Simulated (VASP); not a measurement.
# Lattice of MgO (Periclase) across functionals and dispersion corrections, part 2 of 3

Which functional gives the lattice of MgO (Periclase) as experiment finds it, and is a dearer one worth its cost? LASPH is on for some levels and off for others; the table marks which. The start is a cell from a database of measured crystal structures.

VASP 6.6.1, plane waves and PAW; the level of theory is named at each step.

So far. Step 2 (Relaxation with LDA): It ends with forces that vanish by symmetry and a pressure of 0.01 GPa. The volume lies -3.9 % from that of the database's start, which holds the thermal and zero-point expansion of its experiment. LDA is known to overbind. The conventional cell has a = 4.161 Å.

The database entry behind the starting cell differs from later determinations by our own check (about 0.1 % long), so it need not match the best structure at ambient conditions.

### 3. Relaxation with PBEsol

This step: PBEsol; plane waves and PAW (Mg, O) (VASP 6.6.1).

PBEsol restores the gradient expansion of exchange and is tuned for the cells of solids.

Contents of INCAR:

```
SYSTEM = MgO
PREC = Accurate
ENCUT = 560
EDIFF = 1E-06
NELM = 100
ISMEAR = -1
SIGMA = 0.05
LREAL = .FALSE.
ALGO = Normal
GGA = PS
NBANDS = 10
LORBIT = 11
LWAVE = .FALSE.
LCHARG = .FALSE.
KPAR = 2
IBRION = 2
NSW = 60
ISIF = 3
EDIFFG = -0.01
```

Contents of POSCAR:

```
MgO
1.0
    0.0000000000      2.1085000000      2.1085000000
    2.1085000000      0.0000000000      2.1085000000
    2.1085000000      2.1085000000      0.0000000000
Mg O
1 1
Direct
    0.0000000000      0.0000000000      0.0000000000
    0.5000000000      0.5000000000      0.5000000000
```

Contents of KPOINTS:

```
Automatic mesh
0
Gamma
9 9 9
0 0 0
```

PAW data sets: Mg and O (PBE family, release 64).

On the command line:

```sh
mpirun -np 2 vasp_std
```

Output:

```text
[banner, memory and clock lines left out]
running    2 mpi-ranks, on    1 nodes
 distrk:  each k-point on    1 cores,    2 groups
 distr:  one band on    1 cores,    1 groups

 POSCAR found type information on POSCAR MgO
 POSCAR found :  2 types and       2 ions
 [... a notice as in an earlier step ...]

 LDA part: xc-table for (Slater+PW92), standard interpolation
 POSCAR, INCAR and KPOINTS ok, starting setup
 FFT: planning ... GRIDC
 FFT: planning ... GRID_SOFT
 FFT: planning ... GRID
 WAVECAR not read
 entering main loop
       N       E                     dE             d eps       ncg     rms          rms(c)
DAV:   1     0.164939018871E+02    0.16494E+02   -0.48641E+03   780   0.755E+02
DAV:   2    -0.132200374352E+02   -0.29714E+02   -0.29039E+02   792   0.146E+02
DAV:   3    -0.138961524192E+02   -0.67611E+00   -0.67543E+00   852   0.203E+01
DAV:   4    -0.138977579973E+02   -0.16056E-02   -0.16055E-02   766   0.110E+00
DAV:   5    -0.138977629577E+02   -0.49604E-05   -0.49603E-05   790   0.612E-02    0.666E+00
DAV:   6    -0.125512263808E+02    0.13465E+01   -0.79051E+00   708   0.166E+01    0.221E+00
DAV:   7    -0.125272275639E+02    0.23999E-01   -0.45841E-02   742   0.216E+00    0.129E+00
DAV:   8    -0.125137867710E+02    0.13441E-01   -0.22848E-02   712   0.188E+00    0.197E-01
DAV:   9    -0.125135985847E+02    0.18819E-03   -0.21421E-04   800   0.115E-01    0.134E-01
DAV:  10    -0.125135348287E+02    0.63756E-04   -0.36704E-04   752   0.160E-01    0.623E-03
DAV:  11    -0.125135356576E+02   -0.82891E-06   -0.43787E-06   742   0.158E-02
   1 F= -.12513536E+02 E0= -.12513536E+02  d E =-.125135E+02
 curvature:   0.00 expect dE= 0.000E+00 dE for cont linesearch  0.000E+00
 trial: gam= 0.00000 g(F)=  0.300E-61 g(S)=  0.826E-03 ort = 0.000E+00 (trialstep = 0.100E+01)
 search vector abs. value=  0.826E-03
 bond charge predicted
       N       E                     dE             d eps       ncg     rms          rms(c)
DAV:   1    -0.125170775564E+02   -0.35427E-02   -0.64770E-02   722   0.219E+00    0.431E-01
DAV:   2    -0.125138519614E+02    0.32256E-02   -0.20888E-02   728   0.901E-01    0.437E-02
DAV:   3    -0.125138187189E+02    0.33243E-04   -0.22967E-04   712   0.152E-01    0.252E-02
DAV:   4    -0.125138050205E+02    0.13698E-04   -0.18085E-05   740   0.374E-02    0.757E-03
DAV:   5    -0.125138051610E+02   -0.14048E-06   -0.29486E-06   676   0.113E-02
   2 F= -.12513805E+02 E0= -.12513805E+02  d E =-.269503E-03
 trial-energy change:   -0.000270  1 .order   -0.000266   -0.000826    0.000295
 step:   0.7371(harm=  0.7371)  dis= 0.00000  next Energy=   -12.513840 (dE=-0.304E-03)
 bond charge predicted
       N       E                     dE             d eps       ncg     rms          rms(c)
DAV:   1    -0.125140682529E+02   -0.26323E-03   -0.44554E-03   722   0.573E-01    0.113E-01
DAV:   2    -0.125138443629E+02    0.22389E-03   -0.14433E-03   726   0.237E-01    0.113E-02
DAV:   3    -0.125138436903E+02    0.67251E-06   -0.15627E-05   712   0.396E-02    0.651E-03
DAV:   4    -0.125138423221E+02    0.13683E-05   -0.12152E-06   358   0.979E-03    0.195E-03
DAV:   5    -0.125138421198E+02    0.20227E-06   -0.20147E-07   350   0.297E-03
   3 F= -.12513842E+02 E0= -.12513842E+02  d E =-.306462E-03
 curvature:  -0.37 expect dE=-0.625E-08 dE for cont linesearch -0.625E-08
 trial: gam=-0.00451 g(F)=  0.751E-62 g(S)=  0.170E-07 ort = 0.374E-05 (trialstep = 0.947E+00)
 search vector abs. value=  0.100E-09
 reached required accuracy - stopping structural energy minimisation
```

Elapsed: 9.2 s, on 2 MPI ranks of Intel Xeon Platinum 8488C (Sapphire Rapids), shared host; peak memory 0.28 GiB.

OUTCAR, selected parts (step 3):

```text
The static configuration has the point symmetry O_h .

 Found     35 irreducible k-points:

   NELECT =       8.0000    total number of electrons

 E-fermi :   4.0541

 k-point     1 :       0.0000    0.0000    0.0000
  band No.  band energies     occupation
      1     -14.1339      2.00000
      2       3.0829      2.00000
      3       3.0829      2.00000
      4       3.0829      2.00000
      5       7.7390      0.00000
      6      18.7283      0.00000
      7      18.7283      0.00000
      8      18.7283      0.00000
      9      22.5763      0.00000
    ...

 k-point     2 :       0.1111    0.0000    0.0000
  band No.  band energies     occupation
      1     -14.0013      2.00000
      2       2.2864      2.00000
      3       2.9986      2.00000
      4       2.9986      2.00000
      5       8.4972      0.00000
      6      17.2725      0.00000
      7      19.0223      0.00000
      8      19.0223      0.00000
      9      23.6316      0.00000
    ...

  Total       -0.0004841     -0.0004841     -0.0004841     -0.0000000      0.0000000     -0.0000000
  in kB       -0.0416063     -0.0416063     -0.0416063     -0.0000000      0.0000000     -0.0000000
  external PRESSURE =      -0.0416063 kB  Pullay stress =       0.0000000 kB

  energy-cutoff  :      560.00
  volume of cell :       18.64
      direct lattice vectors                 reciprocal lattice vectors
    -0.000000000  2.104494705  2.104494705    -0.237586723  0.237586723  0.237586723
     2.104494705  0.000000000  2.104494705     0.237586723 -0.237586723  0.237586723
     2.104494705  2.104494705  0.000000000     0.237586723  0.237586723 -0.237586723

 POSITION                                       TOTAL-FORCE (eV/Angst)
 -----------------------------------------------------------------------------------
      0.00000      0.00000      0.00000        -0.000000     -0.000000     -0.000000
      2.10449      2.10449      2.10449         0.000000      0.000000      0.000000
 -----------------------------------------------------------------------------------
    total drift:                               -0.000000     -0.000000      0.000000

  FREE ENERGIE OF THE ION-ELECTRON SYSTEM (eV)
  ---------------------------------------------------
  free  energy   TOTEN  =       -12.5138421198 eV

  energy  without entropy=      -12.5138421197  energy(sigma->0) =      -12.51384212

 total charge
# of ion       s       p       d       tot
------------------------------------------
    1        0.150   0.182   0.080   0.413
    2        1.535   3.543   0.000   5.078
--------------------------------------------------
tot          1.685   3.725   0.080   5.490

[... 8 parts as in an earlier step ...]

[... 5 further parts left out ...]
```

CONTCAR:

```
MgO
   1.00000000000000
    -0.0000000000000000    2.1044947046009299    2.1044947046009299
     2.1044947046009299    0.0000000000000000    2.1044947046009299
     2.1044947046009299    2.1044947046009299    0.0000000000000000
  Mg              O
     1     1
Direct
     0.0000000000000000    0.0000000000000000    0.0000000000000000
     0.5000000000000000    0.5000000000000000    0.5000000000000000
```

The PAW data sets were made with PBE, which is usual practice but a small mismatch for other functionals.

The steps of the relaxation:

```
step  energy less that of the first step (eV)  largest force (eV/Å)  pressure (GPa)  volume (Å³)
   1                                   0.0000                0.0000           -0.91        18.75
   2                                  -0.0003                0.0000            0.33        18.60
   3                                  -0.0003                0.0000            0.00        18.64
```

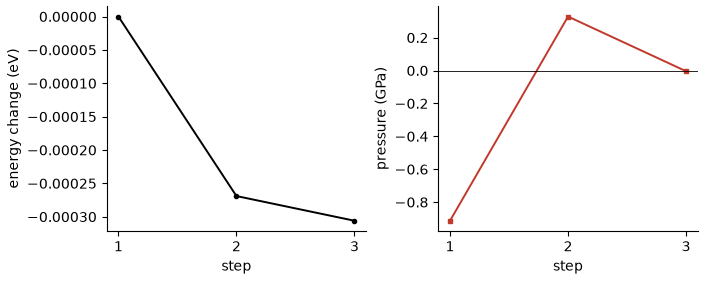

Energy and pressure along the relaxation.

| conventional cell, symmetrised | before | after | change |
| --- | --- | --- | --- |
| a (Å) | 4.217 | 4.209 | -0.2 % |
| b (Å) | 4.217 | 4.209 | -0.2 % |
| c (Å) | 4.217 | 4.209 | -0.2 % |
| volume (Å³/atom) | 9.37 | 9.32 | -0.6 % |

The relaxed structure:

```cif
data_structure
_symmetry_space_group_name_H-M 'P 1'
_symmetry_Int_Tables_number 1
_cell_length_a 2.9762
_cell_length_b 2.9762
_cell_length_c 2.9762
_cell_angle_alpha 60.000
_cell_angle_beta 60.000
_cell_angle_gamma 60.000
_cell_volume 18.64
loop_
_atom_site_label
_atom_site_type_symbol
_atom_site_fract_x
_atom_site_fract_y
_atom_site_fract_z
_atom_site_occupancy
Mg1 Mg 0.00000 0.00000 0.00000 1
O2 O 0.50000 0.50000 0.50000 1
```

Numbers from this step:

- free energy (TOTEN): -12.51 eV
- Fermi energy: 4.054 eV
- pressure: -0.004161 GPa
- SCF cycles over all ionic steps: 21
- gap on the k-mesh: 4.656 eV
- least direct gap on the k-mesh: 4.656 eV

It ends at 9.321 Å³/atom, -0.6 % from the start, with 0.00 GPa left. The conventional cell has a = 4.209 Å.

### 4. Relaxation with PBE

This step: PBE; plane waves and PAW (Mg, O) (VASP 6.6.1).

PBE, the usual starting point, adds the gradient of the density.

INCAR: that of step 3 with these lines changed.

```diff
@@ -9,3 +9,3 @@
 ALGO = Normal
-GGA = PS
+GGA = PE
 NBANDS = 10
```

POSCAR is that of step 3.

KPOINTS is that of step 3.

On the command line:

```sh
mpirun -np 2 vasp_std
```

Output:

```text
[banner, memory and clock lines left out]
running    2 mpi-ranks, on    1 nodes
[...]
LDA part: xc-table for (Slater+PW92), standard interpolation
 POSCAR, INCAR and KPOINTS ok, starting setup
[...]
entering main loop
       N       E                     dE             d eps       ncg     rms          rms(c)
DAV:   1     0.171460771362E+02    0.17146E+02   -0.48747E+03   780   0.755E+02
DAV:   2    -0.127880647785E+02   -0.29934E+02   -0.29254E+02   792   0.147E+02
DAV:   3    -0.134656741244E+02   -0.67761E+00   -0.67695E+00   852   0.204E+01
DAV:   4    -0.134672839345E+02   -0.16098E-02   -0.16098E-02   768   0.111E+00
[...]
DAV:  10    -0.119084236459E+02   -0.20487E-04   -0.41706E-04   740   0.168E-01    0.773E-03
DAV:  11    -0.119084251403E+02   -0.14944E-05   -0.17227E-06   780   0.121E-02    0.539E-03
DAV:  12    -0.119084250818E+02    0.58513E-07   -0.68879E-07   394   0.725E-03
   1 F= -.11908425E+02 E0= -.11908425E+02  d E =-.119084E+02
[...]
DAV:   3    -0.119121295737E+02    0.36948E-03   -0.28838E-03   714   0.528E-01    0.870E-02
DAV:   4    -0.119119439260E+02    0.18565E-03   -0.23462E-04   734   0.141E-01    0.272E-02
DAV:   5    -0.119119358460E+02    0.80801E-05   -0.37930E-05   730   0.392E-02    0.518E-03
DAV:   6    -0.119119354226E+02    0.42333E-06   -0.63320E-07   374   0.596E-03
   2 F= -.11911935E+02 E0= -.11911935E+02  d E =-.351034E-02
 trial-energy change:   -0.003510  1 .order   -0.003603   -0.010505    0.003298
 step:   0.7536(harm=  0.7611)  dis= 0.00000  next Energy=   -11.912343 (dE=-0.392E-02)
[...]
N       E                     dE             d eps       ncg     rms          rms(c)
DAV:   1    -0.119148395977E+02   -0.29038E-02   -0.49681E-02   724   0.190E+00    0.378E-01
DAV:   2    -0.119123796304E+02    0.24600E-02   -0.16259E-02   726   0.786E-01    0.382E-02
DAV:   3    -0.119123547070E+02    0.24923E-04   -0.18091E-04   716   0.133E-01    0.223E-02
DAV:   4    -0.119123444496E+02    0.10257E-04   -0.14541E-05   732   0.347E-02    0.672E-03
DAV:   5    -0.119123445699E+02   -0.12036E-06   -0.23267E-06   610   0.980E-03
   3 F= -.11912345E+02 E0= -.11912345E+02  d E =-.391949E-02
[...]
reached required accuracy - stopping structural energy minimisation
```

Wall time 9 s (2 MPI ranks); peak memory 0.27 GiB; 17 s of CPU time.

Parts of OUTCAR (step 4):

```text
  Total        0.0005920      0.0005920      0.0005920      0.0000000      0.0000000     -0.0000000
  in kB        0.0495526      0.0495526      0.0495526      0.0000000      0.0000000     -0.0000000
  external PRESSURE =       0.0495526 kB  Pullay stress =       0.0000000 kB

 POSITION                                       TOTAL-FORCE (eV/Angst)
 -----------------------------------------------------------------------------------
      0.00000      0.00000      0.00000        -0.000000     -0.000000     -0.000000
      2.12310      2.12310      2.12310         0.000000      0.000000      0.000000
 -----------------------------------------------------------------------------------
    total drift:                               -0.000000     -0.000000      0.000000

  FREE ENERGIE OF THE ION-ELECTRON SYSTEM (eV)
  ---------------------------------------------------
  free  energy   TOTEN  =       -11.9123445699 eV

  energy  without entropy=      -11.9123445699  energy(sigma->0) =      -11.91234457

[... 2 parts as in an earlier step ...]

[... 2 further parts left out ...]
[key lines of the parts left out:]
E-fermi :   3.9974
```

Relaxation path:

```csv
step,energy less that of the first step (eV),largest force (eV/Å),pressure (GPa),volume (Å³)
1,0.0000,0.0000,3.26,18.75
2,-0.0035,0.0000,-0.99,19.27
3,-0.0039,0.0000,0.01,19.14
```

```csv
"conventional cell, symmetrised",before,after,change
a (Å),4.217,4.246,+0.7 %
b (Å),4.217,4.246,+0.7 %
c (Å),4.217,4.246,+0.7 %
volume (Å³/atom),9.37,9.57,+2.1 %
```

The relaxed structure:

```
Mg O
1.0
     0.00000    2.12310    2.12310
     2.12310    0.00000    2.12310
     2.12310    2.12310    0.00000
Mg O
1 1
Direct
  0.00000 0.00000 0.00000
  0.50000 0.50000 0.50000
```

It ends at 9.570 Å³/atom, +2.1 % from the start, with 0.00 GPa left. The conventional cell has a = 4.246 Å.

### 5. Relaxation with r2SCAN

This step: r2SCAN; plane waves and PAW (Mg, O) (VASP 6.6.1).

r2SCAN adds the kinetic-energy density, costs more than a GGA and is run with LASPH.

INCAR: that of step 4 with these lines changed.

```diff
@@ -9,3 +9,4 @@
 ALGO = Normal
-GGA = PE
+METAGGA = R2SCAN
+LASPH = .TRUE.
 NBANDS = 10
```

POSCAR is that of step 4.

KPOINTS is that of step 4.

On the command line:

```sh
mpirun -np 2 vasp_std
```

Output:

```text
[banner, memory and clock lines left out]
running    2 mpi-ranks, on    1 nodes
[...]
[... a notice as in an earlier step ...]

 LDA part: xc-table for (None), standard interpolation
 POSCAR, INCAR and KPOINTS ok, starting setup
[...]
entering main loop
       N       E                     dE             d eps       ncg     rms          rms(c)
DAV:   1     0.123510982918E+02    0.12351E+02   -0.50154E+03   772   0.778E+02
DAV:   2    -0.191251038644E+02   -0.31476E+02   -0.30776E+02   790   0.154E+02
DAV:   3    -0.198476999438E+02   -0.72260E+00   -0.72189E+00   842   0.216E+01
DAV:   4    -0.198495938407E+02   -0.18939E-02   -0.18939E-02   766   0.123E+00
[...]
DAV:  11    -0.161609875427E+02   -0.16473E-04   -0.77634E-06   746   0.301E-02    0.611E-03
DAV:  12    -0.161609886518E+02   -0.11091E-05   -0.46614E-07   408   0.516E-03    0.300E-03
DAV:  13    -0.161609885486E+02    0.10320E-06   -0.67924E-07   372   0.630E-03
   1 F= -.16160989E+02 E0= -.16160989E+02  d E =-.161610E+02
[...]
DAV:   5    -0.161632160368E+02    0.56080E-05   -0.29708E-05   740   0.363E-02    0.298E-03
DAV:   6    -0.161632135791E+02    0.24577E-05   -0.12092E-06   384   0.977E-03    0.155E-03
DAV:   7    -0.161632134819E+02    0.97193E-07   -0.25593E-07   354   0.320E-03
   2 F= -.16163213E+02 E0= -.16163213E+02  d E =-.222493E-02
 trial-energy change:   -0.002225  1 .order   -0.002154   -0.007245    0.002938
 step:   0.7200(harm=  0.7115)  dis= 0.00000  next Energy=   -16.163623 (dE=-0.263E-02)
[...]
N       E                     dE             d eps       ncg     rms          rms(c)
DAV:   1    -0.161658196800E+02   -0.26061E-02   -0.44086E-02   728   0.185E+00    0.343E-01
DAV:   2    -0.161636489386E+02    0.21707E-02   -0.11633E-02   730   0.692E-01    0.427E-02
DAV:   3    -0.161636318400E+02    0.17099E-04   -0.16863E-04   726   0.126E-01    0.184E-02
DAV:   4    -0.161636257627E+02    0.60773E-05   -0.15247E-05   722   0.301E-02    0.745E-03
DAV:   5    -0.161636245456E+02    0.12171E-05   -0.23956E-06   576   0.103E-02    0.825E-04
DAV:   6    -0.161636252663E+02   -0.72060E-06   -0.91278E-08   350   0.276E-03
   3 F= -.16163625E+02 E0= -.16163625E+02  d E =-.263672E-02
[...]
reached required accuracy - stopping structural energy minimisation
```

It took 46 s on 2 MPI ranks; peak memory 0.29 GiB.

OUTCAR, selected parts (step 5):

```text
  Total       -0.0003568     -0.0003568     -0.0003568     -0.0000000      0.0000000      0.0000000
  in kB       -0.0309976     -0.0309976     -0.0309976     -0.0000000      0.0000000      0.0000000
  external PRESSURE =      -0.0309976 kB  Pullay stress =       0.0000000 kB

 POSITION                                       TOTAL-FORCE (eV/Angst)
 -----------------------------------------------------------------------------------
      0.00000      0.00000      0.00000         0.000000      0.000000      0.000000
      2.09691      2.09691      2.09691        -0.000000     -0.000000     -0.000000
 -----------------------------------------------------------------------------------
    total drift:                               -0.000000     -0.000000      0.000000

  FREE ENERGIE OF THE ION-ELECTRON SYSTEM (eV)
  ---------------------------------------------------
  free  energy   TOTEN  =       -16.1636252663 eV

  energy  without entropy=      -16.1636252662  energy(sigma->0) =      -16.16362527

[... 2 parts as in an earlier step ...]

[... 2 further parts left out ...]
[key lines of the parts left out:]
E-fermi :   3.9555
```

The steps of the relaxation:

```csv
step,energy less that of the first step (eV),largest force (eV/Å),pressure (GPa),volume (Å³)
1,0.0000,0.0000,-2.70,18.75
2,-0.0022,0.0000,1.12,18.32
3,-0.0026,0.0000,0.00,18.44
```

| conventional cell, symmetrised | before | after | change |
| --- | --- | --- | --- |
| a (Å) | 4.217 | 4.194 | -0.5 % |
| b (Å) | 4.217 | 4.194 | -0.5 % |
| c (Å) | 4.217 | 4.194 | -0.5 % |
| volume (Å³/atom) | 9.37 | 9.22 | -1.6 % |

The relaxed structure:

```
Mg O
1.0
     0.00000    2.09691    2.09691
     2.09691    0.00000    2.09691
     2.09691    2.09691    0.00000
Mg O
1 1
Direct
  0.00000 0.00000 0.00000
  0.50000 0.50000 0.50000
```

It ends at 9.220 Å³/atom, -1.6 % from the start, with 0.00 GPa left. The conventional cell has a = 4.194 Å.

(Continued in part 3 of 3.)

[Lines on the potential files, build, host, timing and source positions are cut from VASP's logs without a mark.]

[Logs are printed without paths, hosts, clocks, repeated set-up lines and the standing remarks that a program may print on its own settings, such as how far it seeks lower states.]

[Hosts, paths, dates, database ids (printed as entryN), source tags and the programs' standing remarks are cut or masked in the printed files.]

[A measured line is paired with the nearest computed mode of its activity, which favours agreement.]

[In band tables of VASP the shares of atoms and orbitals are scaled to a sum of 1 inside the atoms' spheres.]
